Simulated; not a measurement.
# Mo3Br: one candidate structure

Aim: relax Mo3Br from this start, Cu3Au (L1_2) type (Pm-3m, No. 221), and see where it ends.

Method: DFT r2SCAN, scalar-relativistic, plane waves, PAW.

1 further run of the same task is left out (it didn't finish).

**1. Starting point**

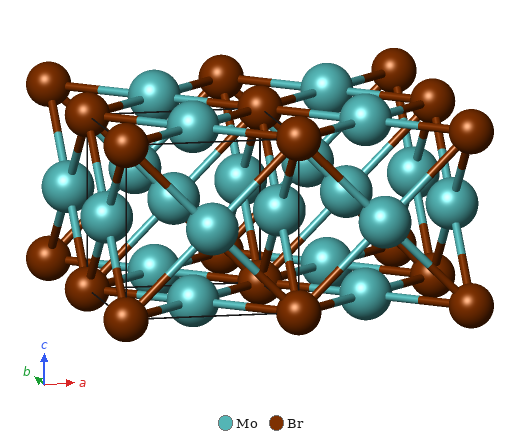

The starting structure, seen slightly off an axis (molybdenum teal, bromine brown). 2×2×1 cells are drawn. Atoms on the faces are drawn again on the opposite ones.

As a file:

```cif
data_structure
_symmetry_space_group_name_H-M 'Pm-3m'
_symmetry_Int_Tables_number 221
_cell_length_a 4.1632
_cell_length_b 4.1632
_cell_length_c 4.1632
_cell_angle_alpha 90.000
_cell_angle_beta 90.000
_cell_angle_gamma 90.000
_cell_volume 72.16
loop_
_atom_site_label
_atom_site_type_symbol
_atom_site_symmetry_multiplicity
_atom_site_Wyckoff_symbol
_atom_site_fract_x
_atom_site_fract_y
_atom_site_fract_z
_atom_site_occupancy
Mo1 Mo 3 c 0.00000 0.50000 0.50000 1
Br1 Br 1 a 0.00000 0.00000 0.00000 1
```

**2. A first look at the start**

input.yaml reads:

```yaml
crystal:
  lattice:
    - [4.1632350834, 0.0, 0.0]
    - [0.0, 4.1632350834, 0.0]
    - [0.0, 0.0, 4.1632350834]
  atoms:
    - { symbol: Mo, position: [0.0, 0.5, 0.5], spin: 1.0 }
    - { symbol: Mo, position: [0.5, 0.0, 0.5], spin: 1.0 }
    - { symbol: Mo, position: [0.5, 0.5, 0.0], spin: 1.0 }
    - { symbol: Br, position: [0.0, 0.0, 0.0] }
basis:
  ecutwfc: 500
kpoints:
  mp_grid: { grid: [4, 4, 4] }
hamiltonian:
  xc: r2scan
scf:
  occupations: { method: gaussian, width: 0.1 }
  lower_state_search: "off"
output:
  forces: true
  stress: true
  eigenvalues: true
  populations: true
magnetization:
  spin_polarized: true
```

Command:

```bash
dft run input.yaml --threads 1 --pin off --max-ram 2560MiB --backend cpu --events-out ev --progress --plain --runs-dir out
```

Log, cut to the lines that bear on the results:

```text
[...]
this state was not tested for a lower state beside it, because the mixer in use, unlike msr1, does not test its closes by its own steps (another_mixer; see scf.mixing.algorithm and scf.lower_state_search)
SCF converged after 24 iterations
Magnetization: 0.0000 μB (24.5000 up, 24.5000 down)
Absolute magnetization: 0.0000 μB (∫|ρ↑−ρ↓|, with the PAW one-centre terms)
Spin contamination: 0.0000 ħ² per cell (⟨S²⟩ above its minimum at these occupations)
Per-site moments (μB) at R_I (Å): [(6.473081551097043e-6, 1.2143388506476762), (6.473081550893593e-6, 1.2143388506476762), (6.4730815511579475e-6, 1.2143388506476762), (2.508585009687266e-10, 1.2143388506476762)]
[...]
--- Forces (eV/Å), atoms counted from 1 ---
  atom   1  Mo     0.00000000     0.00000000    -0.00000000
  atom   2  Mo    -0.00000000    -0.00000000    -0.00000000
  atom   3  Mo     0.00000000    -0.00000000     0.00000000
  atom   4  Br    -0.00000000    -0.00000000    -0.00000000
[...]
--- Stress (GPa, compression-positive) ---
      -12.190864       0.000000      -0.000000
        0.000000     -12.190864      -0.000000
        0.000000      -0.000000     -12.190864
  P = ⅓ Tr σ = -12.1909 GPa (-121.909 kbar)
--- Band table (eV; the first three rows and the last of 20) ---
[...]
--- Löwdin populations: 4 sites ---
  site symbol       q [e]    m [muB]
     0     Mo     13.9703     0.0000
     1     Mo     13.9703     0.0000
     2     Mo     13.9703     0.0000
     3     Br      6.7572    -0.0000
  spilling = 0.006774 (of n_electrons = 49.000000)
```

Wall time 26 s (1 thread of AMD EPYC 7R43 (Zen 3), shared host); peak memory 0.53 GiB.

Site by site:

| atom | Löwdin electrons |
| --- | --- |
| Mo1 | 13.97 |
| Mo2 | 13.97 |
| Mo3 | 13.97 |
| Br4 | 6.76 |

The Löwdin counts miss 0.33 of the 49 electrons, which the atomic orbitals do not span, so they are no charges.

Read-out: pressure -12.2 GPa, largest force 0.00 eV/Å, gap on this mesh none (metal). Stress or forces are large, so a loose relaxation on a coarse mesh comes first.

[end of part 1 of 3]
